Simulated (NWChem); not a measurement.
**GeH$_{4}$O$_{2}$: single-point calculation**

System: GeH$_{4}$O$_{2}$, multiplicity 3, SMILES [OH][GeH2][OH].
Method: HF/cc-pVDZ, UHF (NWChem 7.3.0).

The run did not end well. The geometry is that of the parent species in another charge or spin state. The geometry comes from this level: PBE0-D4/def2-TZVP.

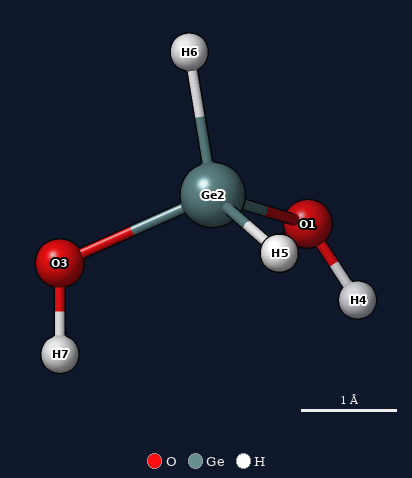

**Figure 1.** The structure as given in the input (ball-and-stick view, seen at a tilt; atoms are numbered from 1 in the order of the input). Sticks mark near contacts. Bond lengths as drawn: Ge–H 1.52 to 1.54 Å, Ge–O 1.77 to 1.78 Å and H–O 0.96 Å.

**Input**
```
start a
title "GeH4O2"
memory total 2200 mb

geometry noautosym nocenter noautoz
  O       -1.491300      -0.416000      -0.173900
  Ge       0.023500       0.377000       0.305300
  O        1.347400      -0.798900       0.400600
  H       -1.634900      -0.418700      -1.122100
  H        0.363400       1.460500      -0.739100
  H       -0.172500       0.863100       1.737300
  H        1.625600      -1.135200      -0.453800
end

basis spherical bse
  O library cc-pVDZ
  Ge library cc-pVDZ
  H library cc-pVDZ
end

scf
  triplet
  uhf
  thresh 1e-08
  maxiter 80
end

task scf energy
```

Run as:
```bash
nwchem a.nw > a.out
```

**Output**
```
Northwest Computational Chemistry Package (NWChem) 7.3.0
             --------------------------------------------------------

           Job information
           ---------------

    nwchem branch   = 7.3.0
    use scalapack   = T
    input           = a.nw
    prefix          = a.
    data base       = ./a.db
    status          = startup
    nproc           =        1

           Memory information
           ------------------

    heap     =     72089600 doubles =      550.0 Mbytes
    stack    =     72089597 doubles =      550.0 Mbytes
    global   =    144179200 doubles =     1100.0 Mbytes (distinct from heap & stack)
    total    =    288358397 doubles =     2200.0 Mbytes
    verify   = yes
    hardfail = no

           Directory information
           ---------------------

  0 permanent = .
  0 scratch   = .

                                NWChem Input Module
                                -------------------

                                      GeH4O2
                                      ------

 Scaling coordinates for geometry "geometry" by  1.889725989
 (inverse scale =  0.529177249)

                             Geometry "geometry" -> ""
                             -------------------------

 Output coordinates in angstroms (scale by  1.889725989 to convert to a.u.)

  No.       Tag          Charge          X              Y              Z
 ---- ---------------- ---------- -------------- -------------- --------------
    1 O                    8.0000    -1.49130000    -0.41600000    -0.17390000
    2 Ge                  32.0000     0.02350000     0.37700000     0.30530000
    3 O                    8.0000     1.34740000    -0.79890000     0.40060000
    4 H                    1.0000    -1.63490000    -0.41870000    -1.12210000
    5 H                    1.0000     0.36340000     1.46050000    -0.73910000
    6 H                    1.0000    -0.17250000     0.86310000     1.73730000
    7 H                    1.0000     1.62560000    -1.13520000    -0.45380000

      Atomic Mass
      -----------

      O                 15.994910
      Ge                73.921900
      H                  1.007825

 Effective nuclear repulsion energy (a.u.)     219.6795155065

            Nuclear Dipole moment (a.u.)
            ----------------------------
        X                 Y               Z
 ---------------- ---------------- ----------------
    -0.4112043751     5.8855515914    20.7973793673

            XYZ format geometry
            -------------------
     7
 geometry
 O                    -1.49130000    -0.41600000    -0.17390000
 Ge                    0.02350000     0.37700000     0.30530000
 O                     1.34740000    -0.79890000     0.40060000
 H                    -1.63490000    -0.41870000    -1.12210000
 H                     0.36340000     1.46050000    -0.73910000
 H                    -0.17250000     0.86310000     1.73730000
 H                     1.62560000    -1.13520000    -0.45380000

 ==============================================================================
                                internuclear distances
 ------------------------------------------------------------------------------
       center one      |      center two      | atomic units |  angstroms
 ------------------------------------------------------------------------------
    2 Ge               |   1 O                |     3.35558  |     1.77570
    3 O                |   2 Ge               |     3.35102  |     1.77328
    4 H                |   1 O                |     1.81228  |     0.95902
    5 H                |   2 Ge               |     2.91550  |     1.54281
    6 H                |   2 Ge               |     2.88165  |     1.52490
    7 H                |   3 O                |     1.81305  |     0.95942
 ------------------------------------------------------------------------------
                         number of included internuclear distances:          6
 ==============================================================================

 ==============================================================================
                                 internuclear angles
 ------------------------------------------------------------------------------
        center 1       |       center 2       |       center 3       |  degrees
 ------------------------------------------------------------------------------
    2 Ge               |   1 O                |   4 H                |   113.32
    1 O                |   2 Ge               |   3 O                |   110.81
    1 O                |   2 Ge               |   5 H                |   108.60
    1 O                |   2 Ge               |   6 H                |   106.63
    3 O                |   2 Ge               |   5 H                |   109.73
    3 O                |   2 Ge               |   6 H                |   104.88
    5 H                |   2 Ge               |   6 H                |   116.11
    2 Ge               |   3 O                |   7 H                |   113.64
 ------------------------------------------------------------------------------
                            number of included internuclear angles:          8
 ==============================================================================

                      Basis "ao basis" -> "" (spherical)
                      -----
  [basis functions not shown]

 Summary of "ao basis" -> "" (spherical)
 ------------------------------------------------------------------------------
       Tag                 Description            Shells   Functions and Types
 ---------------- ------------------------------  ------  ---------------------
 O                          cc-pVDZ                  6       14   3s2p1d
 Ge                         cc-pVDZ                 11       27   5s4p2d
 H                          cc-pVDZ                  3        5   2s1p

                                 NWChem SCF Module
                                 -----------------

                                      GeH4O2

  ao basis        = "ao basis"
  functions       =    75
  atoms           =     7
  alpha electrons =    27
  beta  electrons =    25
  charge          =   0.00
  wavefunction    = UHF
  input vectors   = atomic
  output vectors  = ./a.movecs
  use symmetry    = F
  symmetry adapt  = F

 Summary of "ao basis" -> "ao basis" (spherical)
 ------------------------------------------------------------------------------
       Tag                 Description            Shells   Functions and Types
 ---------------- ------------------------------  ------  ---------------------
 O                          cc-pVDZ                  6       14   3s2p1d
 Ge                         cc-pVDZ                 11       27   5s4p2d
 H                          cc-pVDZ                  3        5   2s1p

 Forming initial guess at       0.1s

      Superposition of Atomic Density Guess
      -------------------------------------

 Sum of atomic energies:       -2226.80168718

      Non-variational initial energy
      ------------------------------

 Total energy =   -2227.514067
 1-e energy   =   -3539.791580
 2-e energy   =    1092.597998
 HOMO         =      -0.387024
 LUMO         =       0.042616

 Starting SCF solution at       2.4s

 ----------------------------------------------
         Quadratically convergent UHF

 Convergence threshold     :          1.000E-08
 Maximum no. of iterations :           80
 Integral*density screening:          1.000E-10
 ----------------------------------------------

              iter       energy          gnorm     gmax       time
             ----- ------------------- --------- --------- --------
                 1    -2226.9429592755  1.00D+00  1.67D-01      5.4
                 2    -2227.0685498171  2.72D-01  5.64D-02     11.1
  ga_iter_lsolve: convergence stagnant ... aborting solve

 Disabled NR: increased maxiter to  90

                 3    -2227.0919029587  1.96D-01  5.30D-02     24.6
                 4    -2227.1021708974  1.39D-01  2.22D-02     27.5
                 5    -2227.1152951516  1.58D-01  4.16D-02     36.2
                 6    -2227.1274534493  1.94D-01  5.36D-02     42.0
                 7    -2227.1414842833  2.05D-01  5.34D-02     47.8
                 8    -2227.1637606171  1.86D-01  3.85D-02     53.6
                 9    -2227.1745862265  1.22D-01  2.92D-02     59.4
                10    -2227.1785746851  7.76D-02  1.42D-02     65.1
                11    -2227.1802800607  5.05D-02  1.60D-02     70.9
                12    -2227.1814614712  4.75D-02  1.26D-02     76.8
                13    -2227.1823215186  4.07D-02  9.94D-03     82.6
                14    -2227.1830065966  3.02D-02  6.80D-03     88.4
                15    -2227.1833655400  2.37D-02  4.51D-03     94.2
                16    -2227.1835077389  1.45D-02  2.78D-03    100.0
                17    -2227.1835555283  6.64D-03  9.60D-04    105.8
                18    -2227.1835642851  2.30D-03  3.30D-04    108.7
                19    -2227.1835663617  1.45D-03  1.98D-04    114.5
                20    -2227.1835667647  6.07D-04  1.14D-04    117.3
                21    -2227.1835669465  5.83D-04  9.99D-05    123.1
                22    -2227.1835670208  3.75D-04  8.65D-05    128.9
                23    -2227.1835670689  3.04D-04  6.63D-05    134.7
                24    -2227.1835671006  2.54D-04  5.23D-05    140.4
                25    -2227.1835671292  2.48D-04  3.01D-05    146.2
                26    -2227.1835671460  1.38D-04  1.62D-05    152.0
                27    -2227.1835671503  6.74D-05  8.91D-06    157.8
                28    -2227.1835671514  3.21D-05  3.74D-06    163.6
                29    -2227.1835671516  1.42D-05  2.03D-06    169.4
                30    -2227.1835671517  5.94D-06  1.01D-06    175.1
                31    -2227.1835671517  4.40D-06  6.56D-07    180.9
                32    -2227.1835671517  2.16D-06  3.90D-07    186.7
                33    -2227.1835671517  1.51D-06  2.82D-07    192.5
                34    -2227.1835671517  1.10D-06  2.73D-07    198.3
```

**Outcome**

```tsv
quantity	value
outcome	stopped at the time limit
basis functions	75
hardware	1 thread of Intel Xeon (Granite Rapids), 32 GiB of memory available, shared host
wall time	3.4 min
peak memory	0.096 GiB
```

**Diagnosis**

The run was cut off by its time limit, so the output is incomplete.
